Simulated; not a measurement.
# Relaxation around Pt on the C site in C

Pt on the C site in C, a crystal with space group Fd3̄m: neutral, in a supercell of 128 atoms whose total spin moment was set to 2 μB. The atoms were relaxed with PBEsol.

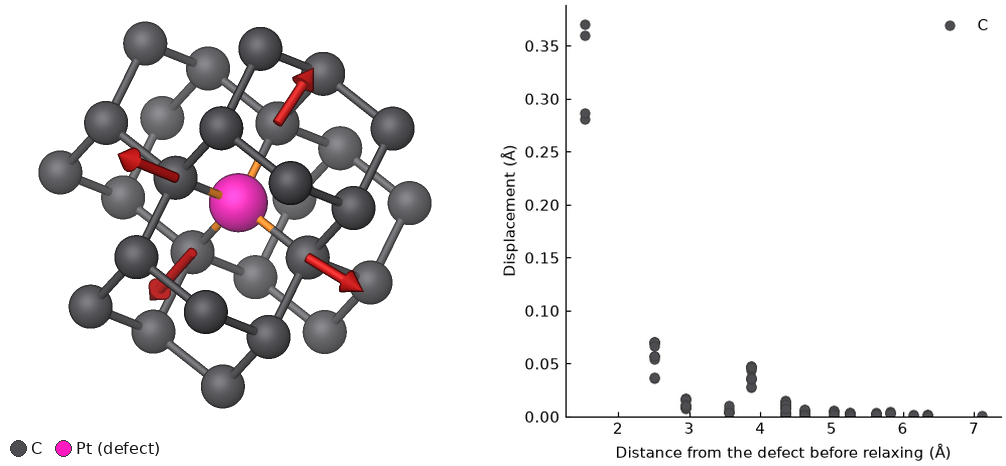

Left: the surroundings of the defect before relaxing, with arrows 4 times as long as the displacements. Right: how far each other atom moves.

The nearest neighbours of the Pt atom are four C. Their distance from it grows from 1.54 to 1.86 Å on average. The largest displacement of another atom is 0.37 Å; beyond 5.0 Å, half the shortest distance between a defect and its periodic image, no atom moves by more than 0.01 Å.

Measured cost: 19 min on 4 threads of Arm Neoverse V1, shared host (relaxation of atoms, PBEsol, spin-polarised, PtC127, 128 atoms, k-mesh 1×1×1, cutoff 420 eV).
